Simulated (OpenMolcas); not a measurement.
**One shape, several levels: C7H9N (SMILES Cc1cccc(N)c1)**

Wanted: a comparison of 3 runs (MP2/ANO-RCC-MB, MP2/ANO-RCC-VDZ, RI-MP2/ANO-RCC-VDZP) of C7H9N. 

Program for the calculation: OpenMolcas 26.06.

## Step 1: The system as given

C7H9N: 17 atoms, total charge 0, spin state singlet. As SMILES, `Cc1cccc(N)c1`. The shape is that of a GFN2-xTB optimisation. This is one conformer, not always the lowest.

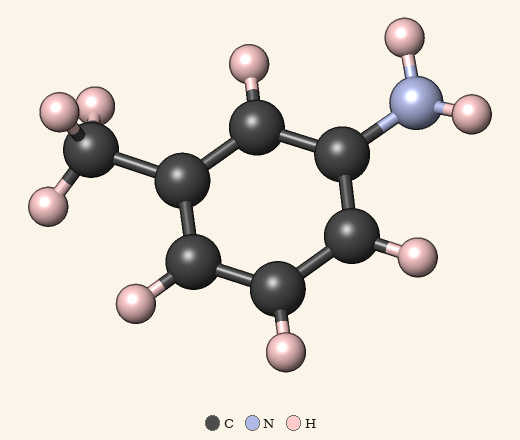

The structure, seen from a chosen angle (carbon dark grey, nitrogen light blue, hydrogen pink).

## Step 2: The energy at MP2/ANO-RCC-MB (DKH2) (run 1)

Contents of job.inp:

```
&GATEWAY
COORD
17
bohr
C      2.94591295    -3.06080830     2.13200791
C      1.46208110    -1.22059300     0.56816506
C      2.52465521    -0.12217079    -1.56743333
C      1.15774071     1.60806245    -2.97312501
C     -1.26944242     2.26529029    -2.27729006
C     -2.36729771     1.18100324    -0.14159718
N     -4.84370821     1.71587132     0.49733812
C     -0.97198063    -0.55495587     1.26415119
H      4.26877793    -4.11232751     0.96249421
H      1.69992203    -4.38669684     3.08788808
H      4.02882051    -2.05331972     3.56763285
H      4.42226149    -0.62325057    -2.12760485
H      1.99479490     2.45711639    -4.63083056
H     -2.33415191     3.61487600    -3.38005863
H     -5.34117861     1.35440451     2.29805815
H     -5.55825145     3.33353358    -0.20382586
H     -1.81895588    -1.39601628     2.92401103
BASIS
ANO-RCC-MB
GROUP
NoSym
&SEWARD
&SCF
PRORBITALS
1 1
&MBPT2
FROZEN
8
```

On the command line:

```sh
$ export MOLCAS_MEM=1860
$ pymolcas job.inp > job.log
```

The program printed:

```text
--- Start Module: gateway ---
[...]
--- Stop Module: gateway /rc=_RC_ALL_IS_WELL_ ---
[...]
      Basis functions           49
[...]
--- Start Module: scf ---
[...]
       Convergence after  11 Iterations
[...]
::    Total SCF energy                               -324.5134873160
[...]
      Total spin, S                                     0.0000000000
[...]
      Total electronic charge=   58.000000
      Total            charge=   -0.000000
[...]
      Dipole Moment (debye):
      Origin of the operator (angstrom)=   -0.1219    0.1154   -0.1308
                   X= -6.0465E-01               Y=  9.1667E-01               Z=  1.1612E+00           Total=  1.5982E+00
      Quadrupole Moment (debye*angstrom):
[...]
--- Stop Module: scf /rc=_RC_ALL_IS_WELL_ ---
[...]
--- Start Module: mbpt2 ---
[...]
WARNING!
Default frozen orbitals as non valence orbitals is overwritten by user input.
Default values:   8
[...]
       Reference weight ( Cref**2 )         =        0.83721
::    Total MBPT2 energy                             -324.9376667260
[...]
      Total MBPT2 calculations                           0.11      0.12
--- Stop Module: mbpt2 /rc=_RC_ALL_IS_WELL_ ---
[...]
```

Wall time 20 s (1 thread of Intel Xeon Platinum 8259CL at 2.50GHz (Skylake/Cascade Lake), shared host); peak memory 0.41 GiB.

## Step 3: The energy at MP2/ANO-RCC-VDZ (DKH2) (run 2)

Contents of job.inp:

```
&GATEWAY
  Coord
  17
  bohr
  C      2.94591295    -3.06080830     2.13200791
  C      1.46208110    -1.22059300     0.56816506
  C      2.52465521    -0.12217079    -1.56743333
  C      1.15774071     1.60806245    -2.97312501
  C     -1.26944242     2.26529029    -2.27729006
  C     -2.36729771     1.18100324    -0.14159718
  N     -4.84370821     1.71587132     0.49733812
  C     -0.97198063    -0.55495587     1.26415119
  H      4.26877793    -4.11232751     0.96249421
  H      1.69992203    -4.38669684     3.08788808
  H      4.02882051    -2.05331972     3.56763285
  H      4.42226149    -0.62325057    -2.12760485
  H      1.99479490     2.45711639    -4.63083056
  H     -2.33415191     3.61487600    -3.38005863
  H     -5.34117861     1.35440451     2.29805815
  H     -5.55825145     3.33353358    -0.20382586
  H     -1.81895588    -1.39601628     2.92401103
  Basis=ANO-RCC-VDZ
  Group=NoSym

&SEWARD

&SCF
  PrOrbitals=1 1

&MBPT2
  Frozen=8
```

On the command line:

```sh
$ export MOLCAS_MEM=1860
$ pymolcas job.inp > job.log
```

The program printed:

```text
--- Start Module: gateway ---
[...]
--- Stop Module: gateway /rc=_RC_ALL_IS_WELL_ ---
[...]
      Basis functions           90
[...]
--- Start Module: scf ---
[...]
       Convergence after  12 Iterations
[...]
::    Total SCF energy                               -324.8411752838
[...]
      Total spin, S                                     0.0000000000
[...]
      Total electronic charge=   58.000000
      Total            charge=   -0.000000
[...]
      Dipole Moment (debye):
      Origin of the operator (angstrom)=   -0.1219    0.1154   -0.1308
                   X= -2.7865E-01               Y=  9.3425E-01               Z=  1.2088E+00           Total=  1.5530E+00
      Quadrupole Moment (debye*angstrom):
[...]
--- Stop Module: scf /rc=_RC_ALL_IS_WELL_ ---
[...]
--- Start Module: mbpt2 ---
[...]
WARNING!
Default frozen orbitals as non valence orbitals is overwritten by user input.
Default values:   8
[...]
       Reference weight ( Cref**2 )         =        0.77239
::    Total MBPT2 energy                             -325.5663374888
[...]
      Total MBPT2 calculations                           0.55      0.62
--- Stop Module: mbpt2 /rc=_RC_ALL_IS_WELL_ ---
[...]
```

Wall time 29 s (1 thread of Intel Xeon Platinum 8259CL at 2.50GHz (Skylake/Cascade Lake), shared host); peak memory 0.54 GiB.

## Step 4: A single-point energy at RI-MP2/ANO-RCC-VDZP (DKH2, RICD fitting) (run 3)

Contents of job.input:

```
&GATEWAY
 COORD
 17
 bohr
 C      2.94591295    -3.06080830     2.13200791
 C      1.46208110    -1.22059300     0.56816506
 C      2.52465521    -0.12217079    -1.56743333
 C      1.15774071     1.60806245    -2.97312501
 C     -1.26944242     2.26529029    -2.27729006
 C     -2.36729771     1.18100324    -0.14159718
 N     -4.84370821     1.71587132     0.49733812
 C     -0.97198063    -0.55495587     1.26415119
 H      4.26877793    -4.11232751     0.96249421
 H      1.69992203    -4.38669684     3.08788808
 H      4.02882051    -2.05331972     3.56763285
 H      4.42226149    -0.62325057    -2.12760485
 H      1.99479490     2.45711639    -4.63083056
 H     -2.33415191     3.61487600    -3.38005863
 H     -5.34117861     1.35440451     2.29805815
 H     -5.55825145     3.33353358    -0.20382586
 H     -1.81895588    -1.39601628     2.92401103
 BASIS = ANO-RCC-VDZP
 GROUP = NoSym
 RICD

&SEWARD

&SCF
 PRORBITALS = 1 1

&MBPT2
 FROZEN = 8
```

On the command line:

```sh
$ export MOLCAS_MEM=1860
$ pymolcas job.input > job.log
```

The program printed:

```text
--- Start Module: gateway ---
[...]
--- Stop Module: gateway /rc=_RC_ALL_IS_WELL_ ---
[...]
      Basis functions          157
[...]
--- Start Module: scf ---
[...]
       Convergence after  12 Iterations
[...]
::    Total SCF energy                               -325.0069759267
[...]
      Total spin, S                                     0.0000000000
[...]
      Total electronic charge=   58.000000
      Total            charge=   -0.000000
[...]
      Dipole Moment (debye):
      Origin of the operator (angstrom)=   -0.1219    0.1154   -0.1308
                   X= -5.9848E-01               Y=  7.6067E-01               Z=  1.0170E+00           Total=  1.4040E+00
      Quadrupole Moment (debye*angstrom):
[...]
--- Stop Module: scf /rc=_RC_ALL_IS_WELL_ ---
[...]
--- Start Module: mbpt2 ---
[...]
WARNING!
Default frozen orbitals as non valence orbitals is overwritten by user input.
Default values:   8
[...]
       Reference weight ( Cref**2 )         =        0.71009
::    Total MBPT2 energy                             -326.1418551173
[...]
--- Stop Module: mbpt2 /rc=_RC_ALL_IS_WELL_ ---
[...]
```

It took 32 s on 1 thread of Intel Xeon Platinum 8259CL at 2.50GHz (Skylake/Cascade Lake), shared host; peak memory 0.12 GiB.

## Step 5: All runs side by side

```
run                                     level  integral approximation  energy (Eh)  dipole moment (D) of the reference  HOMO energy (eV)  LUMO energy (eV)  wall time
  1                     MP2/ANO-RCC-MB (DKH2)                    none  -324.937667                                1.60             -9.10              3.95       20 s
  2                    MP2/ANO-RCC-VDZ (DKH2)                    none  -325.566337                                1.55             -7.98              2.42       29 s
  3  RI-MP2/ANO-RCC-VDZP (DKH2, RICD fitting)                    RICD  -326.141855                                1.40             -7.74              2.32       32 s
```

## Step 6: Outcome

| quantity | value |
| --- | --- |
| run 3: total energy | -326.14186 Eh |
| run 3: dipole moment (mean-field density) | 1.40 D |
| run 3: HOMO energy (Hartree–Fock orbitals) | -7.74 eV |
| run 3: LUMO energy (Hartree–Fock orbitals) | 2.32 eV |
| run 3: HOMO–LUMO gap (Hartree–Fock orbitals) | 10.06 eV |
| run 3: correlation energy (8 core orbitals frozen) | -1134.9 mEh |

In run 1 the basis is minimal, so the values are rough. All runs together took 81 s, the longest 32 s.
